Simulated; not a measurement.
# CH5NSSn: the cost of one run

Program: an electronic-structure code. Level of theory: RKS r2SCANh/def2-SVP. These are calculated values, not measurements.

## 1. The structure to begin with

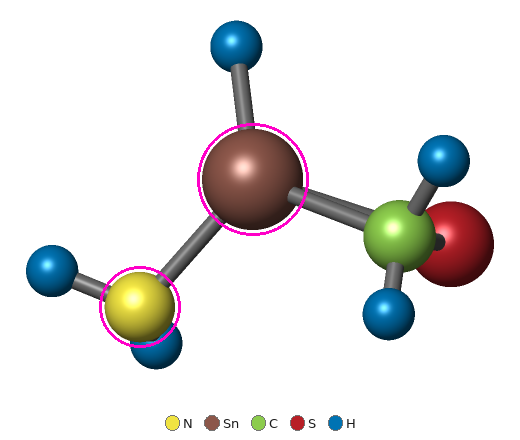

Start, viewed from a chosen angle; nitrogen yellow, tin brown, carbon green, sulfur red, hydrogen blue. Ringed: N1, Sn2.

Structure file:

```xyz
9

N    -1.1187    1.4377   -0.3888
Sn    0.5371    0.4458    0.1064
C     0.1504   -1.5130    0.7706
S     0.5022   -1.7914   -0.9530
H    -1.2986    1.3456   -1.4459
H    -0.9604    2.5110   -0.2513
H     2.0985    1.1209   -0.4101
H    -0.8225   -1.6837    1.1029
H     1.0005   -1.9191    1.4523
```

## 2. Relaxing end A

File input.yaml:

```yaml
crystal:
  periodic: [false, false, false]
  atoms:
    - { symbol: "N", position_ang: [-1.1187, 1.4377, -0.3888] }
    - { symbol: Sn, position_ang: [0.5371, 0.4458, 0.1064] }
    - { symbol: C, position_ang: [0.1504, -1.513, 0.7706] }
    - { symbol: S, position_ang: [0.5022, -1.7914, -0.953] }
    - { symbol: H, position_ang: [-1.2986, 1.3456, -1.4459] }
    - { symbol: H, position_ang: [-0.9604, 2.511, -0.2513] }
    - { symbol: H, position_ang: [2.0985, 1.1209, -0.4101] }
    - { symbol: H, position_ang: [-0.8225, -1.6837, 1.1029] }
    - { symbol: H, position_ang: [1.0005, -1.9191, 1.4523] }
basis:
  gaussian: { orbitals: def2-SVP }
hamiltonian:
  xc: r2scanh
relax:
  f_tol: 0.015
  max_steps: 40
```

Command:

```console
$ dft run input.yaml --threads 2 --pin off --max-ram 3072MiB --backend cpu --events-out ev --progress --plain --runs-dir out
```

**Question.** How long does this run take on 2 threads of Intel Xeon Platinum 8375C at 2.90GHz (Ice Lake), shared host, and how much memory does it need?

About 56 s, with a peak of 0.26 GiB.
